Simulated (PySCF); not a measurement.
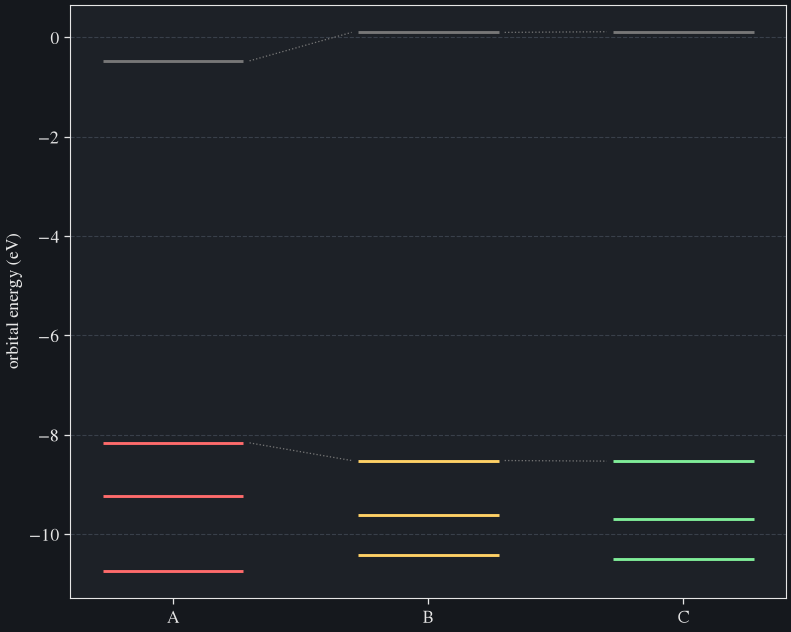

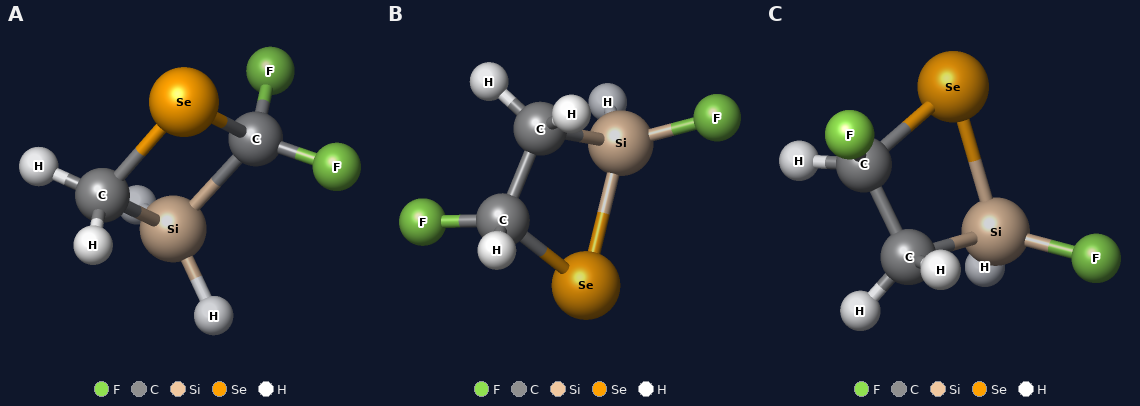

Related molecules: A is C₂H₄F₂SeSi, SMILES FC1(F)[SiH2]C[Se]1; B is C₂H₄F₂SeSi, SMILES F[C@@H]1C[Si@@H](F)[Se]1; C is C₂H₄F₂SeSi, SMILES F[C@@H]1C[Si@H](F)[Se]1. Frontier orbital energies, CAM-B3LYP/def2-SVPD with PySCF 2.14.0, at a GFN2-xTB geometry (no frequency check); drawn are at most three filled levels and, in grey, the LUMO with any level within 0.03 eV of it; dotted lines join the HOMOs and the LUMOs.

> What does the change do to the frontier levels?

From A to B the HOMO falls by 0.36 eV and the LUMO rises by 0.57 eV, so the separation goes from 7.69 to 8.62 eV. From A to C the HOMO falls by 0.37 eV and the LUMO rises by 0.59 eV, so the separation goes from 7.69 to 8.64 eV.

Caveats, for all or some of the runs: empty levels above zero depend strongly on the basis; spin-orbit coupling is left out, and with Se it can shift these levels and split any degenerate set; the tight-binding geometry is rougher than a DFT one and adds to the error.

Cost: 3 timed runs behind this (TDDFT CAM-B3LYP/def2-SVPD; inputs of 10 atoms) took 36 to 38 s of wall time each, on one thread of Intel Xeon Platinum 8259CL. The hosts were shared with other jobs, which can slow a run.
